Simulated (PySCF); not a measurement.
**Run report: CHAlCl₃N, geometry relaxation**

The run: geometry relaxation of CHAlCl₃N. Method and program: PBE0-D3(BJ)/def2-SVPD geometry optimisation, gas phase (PySCF 2.14.0).

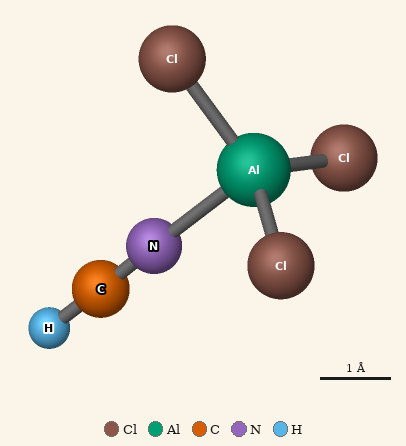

Figure 1. The input geometry (ball-and-stick view, seen at a tilt). Sticks mark near contacts.

## Input
```
{"job": {"xc": "PBE0", "basis": "def2-SVPD", "d3": "d3bj", "grid": 2, "kind": "geom", "shake": 0.01}, "charge": 0, "multiplicity": 1, "parts": [{"atoms": "0-3", "charge": 0, "multiplicity": 1}, {"atoms": "4-6", "charge": 0, "multiplicity": 1}]}
Cl    -1.882715    -0.397694     0.269373
Al     0.111764    -0.055398     0.176047
Cl     0.822243     1.775161     0.737541
Cl     1.253612    -1.171331    -1.134817
C      0.876138    -1.663377     2.848040
N      0.614544    -1.080077     1.906685
H      1.134704    -2.191025     3.742006
```

The first line tells a small driver script what to run in PySCF; the rest is the geometry in Å.

Hardware: 1 CPU thread, shared host.

Run as:
```bash
OMP_NUM_THREADS=1 python <driver script> task.json out
```

## Output
```
step   0  E = -1715.47044182  max force = 0.035558
step   1  E = -1715.47731994  max force = 0.009236
step   2  E = -1715.47753680  max force = 0.002073
step   3  E = -1715.47757748  max force = 0.000405
step   4  E = -1715.47757985  max force = 0.000258
optimisation converged
```

## Trajectory as extended XYZ (Å, eV, eV/Å), 5 frames, from step=0 to step=4
```
7
Properties=species:S:1:pos:R:3:forces:R:3 step=0 energy=-46680.32840
Cl   -1.8827   -0.3977    0.2694   -1.8285  -0.2257  -0.0760
Al    0.1118   -0.0554    0.1761    0.8616  -0.7171   0.6369
Cl    0.8222    1.7752    0.7375    0.4623   1.3771   0.2795
Cl    1.2536   -1.1713   -1.1348    0.5000  -0.4755  -0.7335
C     0.8761   -1.6634    2.8480    0.1894  -0.2611   0.5579
N     0.6145   -1.0801    1.9067   -0.2600   0.5306  -0.9807
H     1.1347   -2.1910    3.7420    0.0752  -0.2282   0.3159
7
Properties=species:S:1:pos:R:3:forces:R:3 step=1 energy=-46680.51556
Cl   -2.0334   -0.3541    0.2657    0.0719  -0.0054  -0.0181
Al    0.0716   -0.0707    0.2597   -0.0087   0.1351  -0.2501
Cl    0.7507    1.8797    0.7708   -0.0204  -0.1197  -0.0415
Cl    1.2030   -1.1622   -1.1777   -0.0934   0.1027   0.0784
C     0.8463   -1.6436    2.8462   -0.0453   0.1175  -0.2090
N     0.5724   -1.0707    1.8911    0.1047  -0.2481   0.4749
H     1.1064   -2.1843    3.7465   -0.0089   0.0179  -0.0346
7
Properties=species:S:1:pos:R:3:forces:R:3 step=2 energy=-46680.52146
Cl   -2.0337   -0.3587    0.2546    0.0457   0.0016   0.0003
Al    0.0676   -0.0653    0.2552    0.0100   0.0437  -0.1066
Cl    0.7577    1.8774    0.7634   -0.0178  -0.0656  -0.0133
Cl    1.1925   -1.1458   -1.1871   -0.0461   0.0496   0.0388
C     0.8489   -1.6484    2.8567    0.0117  -0.0046  -0.0061
N     0.5734   -1.0757    1.9044   -0.0034  -0.0244   0.0894
H     1.1106   -2.1896    3.7550    0.0000  -0.0002  -0.0025
7
Properties=species:S:1:pos:R:3:forces:R:3 step=3 energy=-46680.52257
Cl   -2.0322   -0.3598    0.2512    0.0100  -0.0011   0.0060
Al    0.0662   -0.0631    0.2514    0.0092  -0.0024  -0.0208
Cl    0.7592    1.8736    0.7625   -0.0030  -0.0114   0.0048
Cl    1.1850   -1.1338   -1.1963   -0.0098   0.0099   0.0064
C     0.8509   -1.6515    2.8624    0.0135  -0.0125   0.0089
N     0.5734   -1.0782    1.9112   -0.0206   0.0189  -0.0067
H     1.1143   -2.1933    3.7597    0.0006  -0.0013   0.0014
7
Properties=species:S:1:pos:R:3:forces:R:3 step=4 energy=-46680.52263
Cl   -2.0320   -0.3615    0.2535   -0.0009   0.0008   0.0038
Al    0.0655   -0.0621    0.2506    0.0084  -0.0100  -0.0031
Cl    0.7603    1.8718    0.7663   -0.0011   0.0025   0.0053
Cl    1.1823   -1.1297   -1.1994   -0.0023   0.0027  -0.0022
C     0.8518   -1.6521    2.8617    0.0087  -0.0053   0.0002
N     0.5728   -1.0782    1.9111   -0.0132   0.0101  -0.0040
H     1.1162   -2.1942    3.7585    0.0005  -0.0007   0.0000
```

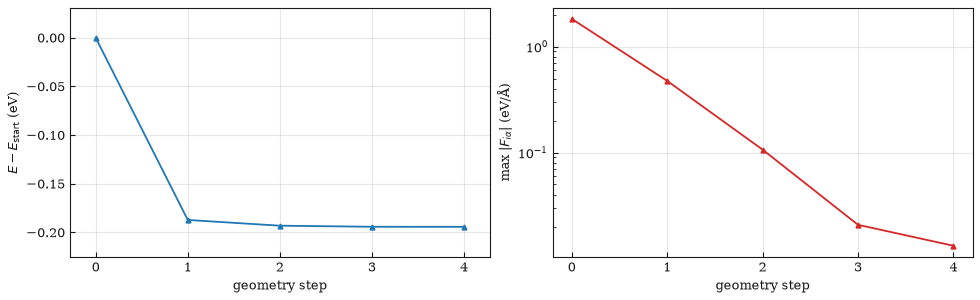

Figure 2. Progress of the relaxation, step by step (steps are counted from 0).

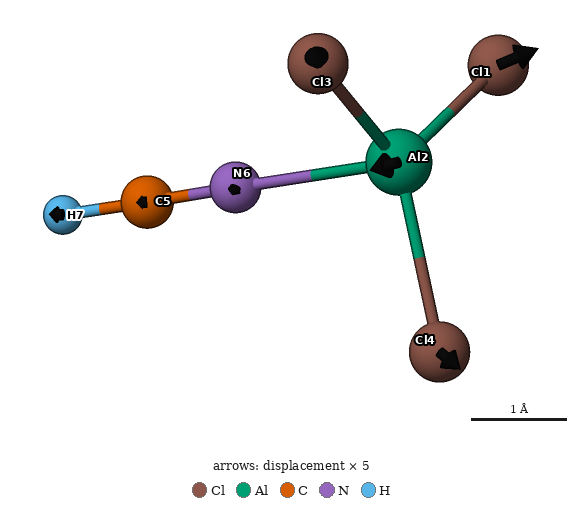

Figure 3. The starting structure with the displacements as black arrows, magnified 5 times (ball-and-stick view, seen at a tilt). The two geometries are laid on each other by the best rigid fit. The atom that moves furthest after the best rigid fit is Cl1 (0.095 Å). By element the largest moves are Cl 0.095 Å, Al 0.075 Å, H 0.032 Å, C 0.024 Å, N 0.020 Å. Among the contacts that change: Cl1–Al2 2.026 → 2.119 Å, Al2–Cl3 2.042 → 2.119 Å, Al2–N6 2.073 → 2.012 Å, Al2–Cl4 2.066 → 2.119 Å. Among the angles that change: Cl1–Al2–N6 96.7° → 100.2°. After 4 geometry steps the energy has fallen by 0.194 eV. Largest force component: 1.8 eV/Å at the start, 0.013 eV/Å at the end. (Atoms are counted from 1 in the order of the input.)

## Key numbers

```json
{"quantity": "outcome", "value": "converged"}
{"quantity": "total energy", "value": "−1715.477580 hartree"}
{"quantity": "dipole moment", "value": "7.96 D"}
{"quantity": "point group", "value": "C3v"}
{"quantity": "wall time", "value": "80 s"}
{"quantity": "peak memory", "value": "0.69 GiB"}
```

Hardware used: one thread of Arm Neoverse N1. The machine was shared with other jobs.
